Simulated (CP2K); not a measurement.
# CH2AlN (SMILES N#[C][AlH2]): PBE0/TZV2P-MOLOPT-PBE0-GTH (core potential)

What is the vertical ionisation energy of CH2AlN at PBE0/TZV2P-MOLOPT-PBE0-GTH (core potential)? 

The calculation is run with CP2K 2026.2.

2 further runs of the same task are left out: 1 that didn't finish, 1 set aside as unsound or not needed.

### Step 1. The molecule

CH2AlN: 5 atoms, total charge 0, spin state singlet. SMILES: `N#[C][AlH2]`. The coordinates come from a PBE0-D4/def2-TZVP relaxation.

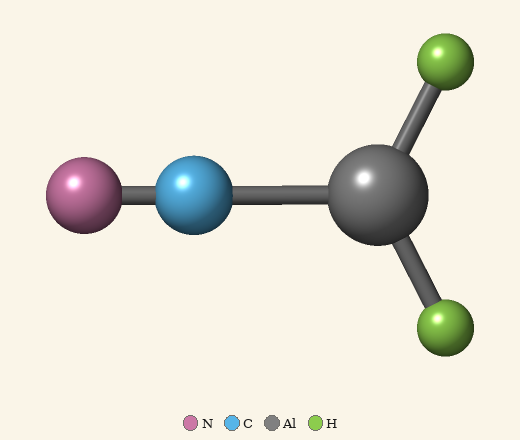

The structure, seen from a chosen angle (nitrogen pink, carbon blue, aluminium grey, hydrogen green).

### Step 2. The energy at PBE0/TZV2P-MOLOPT-PBE0-GTH (core potential)

The input, molecule.xyz:

```xyz
5

N      1.382300    -1.346000     1.394200
C      0.714200    -0.698000     0.711800
Al    -0.407200     0.390000    -0.434600
H     -1.629700    -0.322900    -1.120200
H     -0.009700     1.903200    -0.592600
```

The input, gas.inp:

```
&GLOBAL
    PROJECT_NAME gas
    RUN_TYPE ENERGY
    PRINT_LEVEL MEDIUM
&END GLOBAL
&FORCE_EVAL
    METHOD Quickstep
    &DFT
        BASIS_SET_FILE_NAME BASIS_MOLOPT_UZH
        BASIS_SET_FILE_NAME BASIS_ADMM_UZH
        POTENTIAL_FILE_NAME POTENTIAL_UZH
        CHARGE 0
        MULTIPLICITY 1
        &QS
            METHOD GPW
            EPS_DEFAULT 1.0E-10
        &END QS
        &MGRID
            CUTOFF 400
            REL_CUTOFF 50
            NGRIDS 4
        &END MGRID
        &POISSON
            PERIODIC NONE
            POISSON_SOLVER MULTIPOLE
        &END POISSON
        &SCF
            SCF_GUESS ATOMIC
            EPS_SCF 1.0E-06
            MAX_SCF 80
            ADDED_MOS 10
            &DIAGONALIZATION
                ALGORITHM STANDARD
            &END DIAGONALIZATION
            &MIXING
                METHOD DIRECT_P_MIXING
                ALPHA 0.4
            &END MIXING
        &END SCF
        &XC
            &XC_FUNCTIONAL
                &PBE
                    SCALE_X 0.75
                    SCALE_C 1.0
                &END PBE
            &END XC_FUNCTIONAL
            &HF
                FRACTION 0.25
                &SCREENING
                    EPS_SCHWARZ 1.0E-09
                    SCREEN_ON_INITIAL_P F
                &END SCREENING
                &INTERACTION_POTENTIAL
                    POTENTIAL_TYPE COULOMB
                &END INTERACTION_POTENTIAL
                &MEMORY
                    MAX_MEMORY 1050
                &END MEMORY
            &END HF
        &END XC
        &AUXILIARY_DENSITY_MATRIX_METHOD
            ADMM_TYPE ADMMS
            EXCH_CORRECTION_FUNC PBEX
        &END AUXILIARY_DENSITY_MATRIX_METHOD
        &PRINT
            &MOMENTS
                PERIODIC F
                REFERENCE COM
                MAX_MOMENT 1
            &END MOMENTS
            &MO ON
                ENERGIES T
                OCCUPATION_NUMBERS T
                NDIGITS 6
                &EACH
                    QS_SCF 0
                &END EACH
                ADD_LAST NUMERIC
            &END MO
            &HIRSHFELD OFF
            &END HIRSHFELD
        &END PRINT
    &END DFT
    &SUBSYS
        &CELL
            ABC [angstrom] 10 10.2 9.5
            PERIODIC NONE
        &END CELL
        &TOPOLOGY
            COORD_FILE_NAME molecule.xyz
            COORD_FILE_FORMAT XYZ
            &CENTER_COORDINATES
            &END CENTER_COORDINATES
        &END TOPOLOGY
        &KIND N
            BASIS_SET ORB TZV2P-MOLOPT-PBE0-GTH-q5
            BASIS_SET AUX_FIT admm-tzp-q5
            POTENTIAL GTH-PBE0-q5
        &END KIND
        &KIND C
            BASIS_SET ORB TZV2P-MOLOPT-PBE0-GTH-q4
            BASIS_SET AUX_FIT admm-tzp-q4
            POTENTIAL GTH-PBE0-q4
        &END KIND
        &KIND Al
            BASIS_SET ORB TZV2P-MOLOPT-PBE0-GTH-q3
            BASIS_SET AUX_FIT admm-tzp-q3
            POTENTIAL GTH-PBE0-q3
        &END KIND
        &KIND H
            BASIS_SET ORB TZV2P-MOLOPT-PBE0-GTH-q1
            BASIS_SET AUX_FIT admm-tzp-q1
            POTENTIAL GTH-PBE0-q1
        &END KIND
    &END SUBSYS
&END FORCE_EVAL
```

On the command line:

```
$ OMP_NUM_THREADS=1 cp2k.psmp -i gas.inp > gas.out 2>&1
```

The log of the run:

```text
CP2K| version string:                                       CP2K version 2026.2
[...]
 GLOBAL| Method name                                                        CP2K
[...]
 GLOBAL| Run type                                                         ENERGY
[...]
 DFT| Spin restricted Kohn-Sham (RKS) calculation                            RKS
 DFT| Multiplicity                                                             1
[...]
 DFT| Charge                                                                   0
[...]
 FUNCTIONAL| PBE:
 QS| Method:                                                                 GPW
[...]
 QS| Density cutoff [a.u.]:                                                200.0
[...]
 QS| Relative density cutoff [a.u.]:                                        25.0
[...]
                             - Atoms:                                          5
[...]
                             - Spherical basis functions:                    115
[...]
 Number of electrons:                                                         14
[...]
     1 P_Mix/Diag. 0.40E+00    6.0     2.89740076       -16.8907247160 -1.69E+01
[...]
    23 DIIS/Diag.  0.42E-06    3.8     0.00000038       -18.8034407588 -8.49E-12
  *** SCF run converged in    23 steps ***
[...]
  Overlap energy of the core charge distribution:               0.00000789084030
  Self energy of the core charge distribution:                -46.41222632705616
  Core Hamiltonian energy:                                     13.24535399179577
  Hartree energy:                                              19.94742203216668
  Exchange-correlation energy:                                 -4.30559442702161
  Hartree-Fock Exchange energy:                                -1.27840391948825
  Total energy:                                               -18.80344075876326
[...]
                     Mulliken Population Analysis
 #  Atom  Element  Kind  Atomic population                           Net charge
       1     N        1          5.169369                             -0.169369
       2     C        2          4.128481                             -0.128481
       3     Al       3          2.558737                              0.441263
       4     H        4          1.072124                             -0.072124
       5     H        4          1.071290                             -0.071290
 # Total charge                             14.000000                  0.000000
[...]
  Dipole moment [Debye]
    X= -0.2000022E+01 Y=  0.1937737E+01 Z= -0.2058251E+01  Total=      3.4628472
 ENERGY| Total FORCE_EVAL ( QS ) energy [hartree]            -18.803440758763259
[...]
```

It took 1.7 min on 1 thread of Intel Xeon at 2.70GHz, shared host; peak memory 0.96 GiB.

### Step 3. The doublet cation

The input, qs.inp:

```
&GLOBAL
 PROJECT qs
 RUN_TYPE ENERGY
 PRINT_LEVEL MEDIUM
&END

&FORCE_EVAL
 METHOD QS
 &DFT
  BASIS_SET_FILE_NAME BASIS_MOLOPT_UZH
  BASIS_SET_FILE_NAME BASIS_ADMM_UZH
  POTENTIAL_FILE_NAME POTENTIAL_UZH
  CHARGE 1
  MULTIPLICITY 2
  SPIN_POLARIZED T
  ! Quickstep
  &QS
   METHOD GPW
   EPS_DEFAULT 1.0E-10
  &END
  ! plane-wave cutoff in Ry
  &MGRID
   CUTOFF 400
   REL_CUTOFF 50
   NGRIDS 4
  &END
  &POISSON
   PERIODIC NONE
   POISSON_SOLVER MULTIPOLE
  &END
  &SCF
   SCF_GUESS ATOMIC
   EPS_SCF 1.0E-06
   MAX_SCF 60
   ADDED_MOS 3
   &DIAGONALIZATION
    ALGORITHM STANDARD
   &END
   &MIXING
    METHOD DIRECT_P_MIXING
    ALPHA 0.4
   &END
  &END
  &XC
   &XC_FUNCTIONAL
    &PBE
     SCALE_X 0.75
     SCALE_C 1.0
    &END
   &END
   ! exact exchange
   &HF
    FRACTION 0.25
    &SCREENING
     EPS_SCHWARZ 1.0E-09
    &END
    &MEMORY
     MAX_MEMORY 1050
    &END
   &END
  &END
  &AUXILIARY_DENSITY_MATRIX_METHOD
   ADMM_TYPE ADMMS
   EXCH_CORRECTION_FUNC PBEX
  &END
  ! extra output
  &PRINT
   &MOMENTS
    PERIODIC F
    REFERENCE COM
    MAX_MOMENT 1
   &END
   &MO ON
    ENERGIES T
    OCCUPATION_NUMBERS T
    NDIGITS 6
    &EACH
     QS_SCF 0
    &END
    ADD_LAST NUMERIC
   &END
   &HIRSHFELD OFF
   &END
  &END
 &END
 &SUBSYS
  &CELL
   ABC 10 10.2 9.5
   PERIODIC NONE
  &END
  &COORD
   N      1.382300    -1.346000     1.394200
   C      0.714200    -0.698000     0.711800
   Al    -0.407200     0.390000    -0.434600
   H     -1.629700    -0.322900    -1.120200
   H     -0.009700     1.903200    -0.592600
  &END
  &TOPOLOGY
   &CENTER_COORDINATES
   &END
  &END
  &KIND N
   BASIS_SET ORB TZV2P-MOLOPT-PBE0-GTH-q5
   BASIS_SET AUX_FIT admm-tzp-q5
   POTENTIAL GTH-PBE0-q5
  &END
  &KIND C
   BASIS_SET ORB TZV2P-MOLOPT-PBE0-GTH-q4
   BASIS_SET AUX_FIT admm-tzp-q4
   POTENTIAL GTH-PBE0-q4
  &END
  &KIND Al
   BASIS_SET ORB TZV2P-MOLOPT-PBE0-GTH-q3
   BASIS_SET AUX_FIT admm-tzp-q3
   POTENTIAL GTH-PBE0-q3
  &END
  &KIND H
   BASIS_SET ORB TZV2P-MOLOPT-PBE0-GTH-q1
   BASIS_SET AUX_FIT admm-tzp-q1
   POTENTIAL GTH-PBE0-q1
  &END
 &END
&END
```

On the command line:

```
$ OMP_NUM_THREADS=1 cp2k.psmp -i qs.inp > qs.out 2>&1
```

The log of the run:

```text
CP2K| version string:                                       CP2K version 2026.2
[...]
 GLOBAL| Method name                                                        CP2K
[...]
 GLOBAL| Run type                                                         ENERGY
[...]
 DFT| Spin unrestricted (spin-polarized) Kohn-Sham calculation               UKS
 DFT| Multiplicity                                                             2
[...]
 DFT| Charge                                                                   1
[...]
 FUNCTIONAL| PBE:
 QS| Method:                                                                 GPW
[...]
 QS| Density cutoff [a.u.]:                                                200.0
[...]
 QS| Relative density cutoff [a.u.]:                                        25.0
[...]
                             - Atoms:                                          5
[...]
                             - Spherical basis functions:                    115
[...]
 Number of electrons:                                                          7
[...]
     1 P_Mix/Diag. 0.40E+00   11.1     1.44870439       -16.5072270678 -1.65E+01
[...]
    44 DIIS/Diag.  0.68E-06   13.5     0.00000083       -18.3807937583 -1.23E-11
  *** SCF run converged in    44 steps ***
[...]
  Overlap energy of the core charge distribution:               0.00000789084030
  Self energy of the core charge distribution:                -46.41222632705616
  Core Hamiltonian energy:                                     12.96968854703817
  Hartree energy:                                              20.32059498354265
  Exchange-correlation energy:                                 -4.06332484256386
  Hartree-Fock Exchange energy:                                -1.19553401005879
  Total energy:                                               -18.38079375825767
[...]
  Ideal and single determinant S**2 :                    0.750000       0.771888
[...]
                     Mulliken Population Analysis
 #  Atom  Element  Kind  Atomic population (alpha,beta) Net charge  Spin moment
       1     N        1         2.645170     2.310282     0.044548     0.334889
       2     C        2         2.027105     1.985017    -0.012122     0.042089
       3     Al       3         1.128646     1.068906     0.802448     0.059740
       4     H        4         0.599615     0.317695     0.082690     0.281919
       5     H        4         0.599464     0.318100     0.082437     0.281364
 # Total charge and spin        7.000000     6.000000     1.000000     1.000000
[...]
  Dipole moment [Debye]
    X= -0.3495665E+01 Y=  0.3380993E+01 Z= -0.3581498E+01  Total=      6.0396950
 ENERGY| Total FORCE_EVAL ( QS ) energy [hartree]            -18.380793758257674
[...]
```

Wall time 9.2 min (1 thread of Intel Xeon at 2.70GHz, shared host); peak memory 1.3 GiB.

### Step 4. Results

Level: PBE0/TZV2P-MOLOPT-PBE0-GTH (core potential).

| quantity | value |
| --- | --- |
| singlet CH2AlN: total energy | -18.80344 Eh |
| singlet CH2AlN: dipole moment | 3.46 D |
| singlet CH2AlN: HOMO energy | -9.24 eV |
| singlet CH2AlN: LUMO energy | -2.53 eV |
| singlet CH2AlN: HOMO–LUMO gap | 6.71 eV |
| doublet cation: total energy | -18.38079 Eh |
| doublet cation: HOMO energy (highest over α and β) | -15.69 eV |
| doublet cation: LUMO energy (lowest over α and β) | -13.74 eV |
| doublet cation: ⟨S²⟩ | 0.772 |
| vertical ionisation energy (to the doublet cation) | 11.501 eV |

What this shows: Removing an electron at fixed nuclei costs 11.50 eV (265 kcal/mol). The negative HOMO energy of the first species, 9.24 eV, lies 2.26 eV below that difference.
